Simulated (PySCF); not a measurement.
NMR shielding calculation, with input and output: C₆H₉Cl₂NSi

- system: C₆H₉Cl₂NSi
- method: GIAO PBE0/pcSseg-1 NMR shielding, non-relativistic, gas phase (PySCF 2.14.0)

The geometry comes from this level: GFN2-xTB. It belongs to a series of runs on one base structure; here: H on Si replaced by isopropenyl. Figures and captions count atoms from 1; the log counts them from 0 in places.

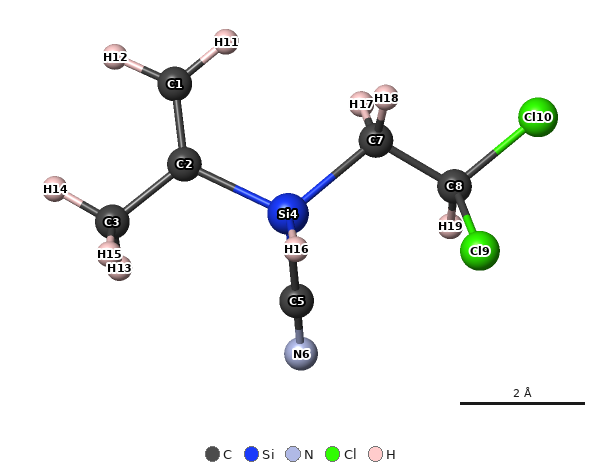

Fig. 1: The input geometry (ball-and-stick view, seen on its broad side; atoms are numbered from 1 in the order of the input). Bond lengths as drawn: C–C 1.33 to 1.50 Å, C–Cl 1.78 to 1.79 Å, C–H 1.08 to 1.09 Å, C–N 1.15 Å, C–Si 1.87 to 1.91 Å and H–Si 1.46 Å.

**Summary**

| quantity | value |
| --- | --- |
| outcome | converged |
| total energy | −1497.826443 hartree |
| HOMO | −8.23 eV |
| LUMO | −0.95 eV |
| dipole moment | 4.30 D |
| isotropic shielding, C | 39.0 to 159.8 ppm |
| isotropic shielding, Si | 398.5 ppm |
| isotropic shielding, N | −97.8 ppm |
| isotropic shielding, Cl | 619.4 to 650.9 ppm |
| isotropic shielding, H | 25.3 to 29.8 ppm |
| hardware | 1 CPU thread, shared host |
| wall time | 1.8 min |
| peak memory | 1.1 GiB |

**Input file**
```
{"job": {"kind": "nmr", "xc": "PBE0", "basis": "pcSseg-1"}, "charge": 0, "multiplicity": 1}
C     -0.511577    -1.736695     1.538058
C     -1.094389    -0.711221     0.928260
C     -2.431237    -0.196488     1.368568
Si    -0.330921     0.175481    -0.555265
C     -0.354080     2.006481    -0.158066
N     -0.370178     3.121715     0.102870
C      1.513430    -0.278971    -0.765919
C      2.245538     0.759532    -1.570246
Cl     1.447553     1.013495    -3.137989
Cl     3.941965     0.276010    -1.861135
H      0.446068    -2.122157     1.231425
H     -0.973828    -2.238918     2.374248
H     -2.353378     0.851852     1.652869
H     -2.814760    -0.763466     2.213545
H     -3.145202    -0.259009     0.548924
H     -1.109185    -0.006406    -1.782164
H      2.009280    -0.368171     0.201589
H      1.598980    -1.244487    -1.264099
H      2.276118     1.730672    -1.072936
```

The first line tells a small driver script what to run in PySCF; the rest is the geometry in Å.

Command:
```bash
OMP_NUM_THREADS=1 python <driver script> task.json out
```

**The program's output**
```
coarse grid: 18032 points
cycle   1  E = -1497.6744846556  dE =  1.080e+00  |g| = 6.001e-01  |ddm| = 4.062e+00
cycle   2  E = -1497.5247184100  dE =  1.498e-01  |g| = 1.022e+00  |ddm| = 1.283e+00
cycle   3  E = -1497.7573670557  dE = -2.326e-01  |g| = 2.280e-01  |ddm| = 8.118e-01
cycle   4  E = -1497.7680445872  dE = -1.068e-02  |g| = 6.454e-02  |ddm| = 1.670e-01
cycle   5  E = -1497.7688124972  dE = -7.679e-04  |g| = 2.544e-02  |ddm| = 5.665e-02
cycle   6  E = -1497.7689685754  dE = -1.561e-04  |g| = 4.076e-03  |ddm| = 2.486e-02
cycle   7  E = -1497.7689728102  dE = -4.235e-06  |g| = 1.350e-03  |ddm| = 6.099e-03
final grid: 162008 points
cycle   8  E = -1497.8264247040  dE = -4.601e-05  |g| = 8.737e-03  |ddm| = 2.979e-02
cycle   9  E = -1497.8264165529  dE =  8.151e-06  |g| = 1.015e-02  |ddm| = 1.581e-02
cycle  10  E = -1497.8264422170  dE = -2.566e-05  |g| = 1.883e-03  |ddm| = 9.541e-03
cycle  11  E = -1497.8264428997  dE = -6.827e-07  |g| = 7.204e-04  |ddm| = 1.909e-03
cycle  12  E = -1497.8264430023  dE = -1.026e-07  |g| = 2.454e-04  |ddm| = 5.279e-04
cycle  13  E = -1497.8264430152  dE = -1.288e-08  |g| = 5.373e-05  |ddm| = 1.999e-04
cycle  14  E = -1497.8264430159  dE = -6.626e-10  |g| = 1.521e-05  |ddm| = 5.415e-05
```

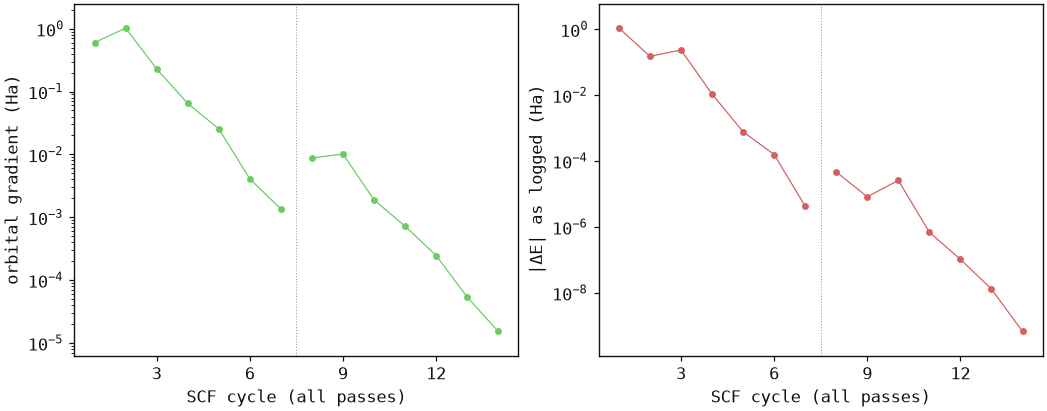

Fig. 2: Convergence of the self-consistent field: orbital gradient and size of the energy change against the SCF cycle. The dotted line marks the change from a coarse to the final integration grid. The first 7 cycles use a coarse grid, the final grid takes over at cycle 8, and the field converges after 14 cycles in all.

```
converged SCF energy = -1497.8264430159

GIAO shielding tensors (ppm)
atom      isotropic    diamagn.    paramagn.     s11        s22        s33       span
  0 C       49.414     253.803    -204.389    -65.488     64.471    149.261    214.749
  1 C       39.015     264.972    -225.957    -71.248     16.723    171.571    242.819
  2 C      159.841     245.301     -85.459    146.314    147.025    186.185     39.871
  3 Si     398.545     881.605    -483.060    354.932    394.152    446.550     91.619
  4 C       62.729     264.452    -201.723    -51.775    -47.714    287.676    339.452
  5 N      -97.752     338.229    -435.981   -303.881   -288.517    299.142    603.023
  6 C      154.225     255.339    -101.115    127.007    152.367    183.300     56.293
  7 C      101.233     241.582    -140.349     60.999    114.482    128.217     67.218
  8 Cl     650.940    1145.234    -494.294    385.679    596.719    970.423    584.744
  9 Cl     619.369    1143.488    -524.118    315.821    532.955   1009.332    693.511
 10 H       26.150      33.361      -7.211     23.273     24.226     30.952      7.678
 11 H       25.479      30.577      -5.099     22.693     24.678     29.065      6.372
 12 H       29.239      28.846       0.392     24.532     29.426     33.758      9.226
 13 H       29.661      28.412       1.249     25.780     27.963     35.241      9.461
 14 H       29.686      27.760       1.926     25.645     28.401     35.013      9.368
 15 H       26.835      28.474      -1.639     23.182     26.803     30.521      7.339
 16 H       29.845      33.092      -3.247     24.175     29.724     35.636     11.461
 17 H       29.562      31.154      -1.592     25.755     30.398     32.532      6.777
 18 H       25.344      27.333      -1.989     21.337     25.584     29.111      7.774
```

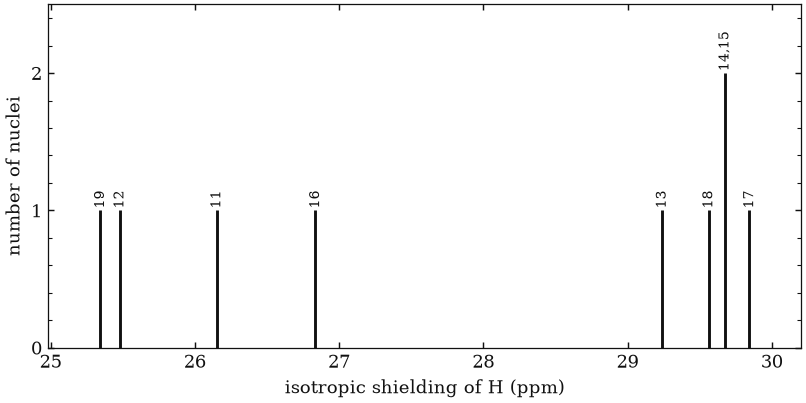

Fig. 3: Isotropic shieldings of the hydrogen nuclei in this fixed geometry, labelled by atom number; shielding grows to the right, so chemical shift grows to the left. The least shielded is H19 (25.3 ppm), the most shielded H17 (29.8 ppm).

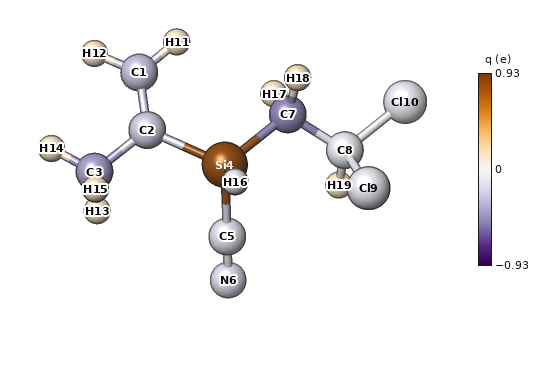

Fig. 4: IAO charges, as the colour of each atom (ball-and-stick view, seen on its broad side; atoms are numbered from 1 in the order of the input). By element: C −0.54 to −0.08, Si +0.88, N −0.19, Cl −0.08 to −0.07 and H −0.09 to +0.19 e.

Hardware used: one thread of Arm Neoverse N1. The machine was shared with other jobs.
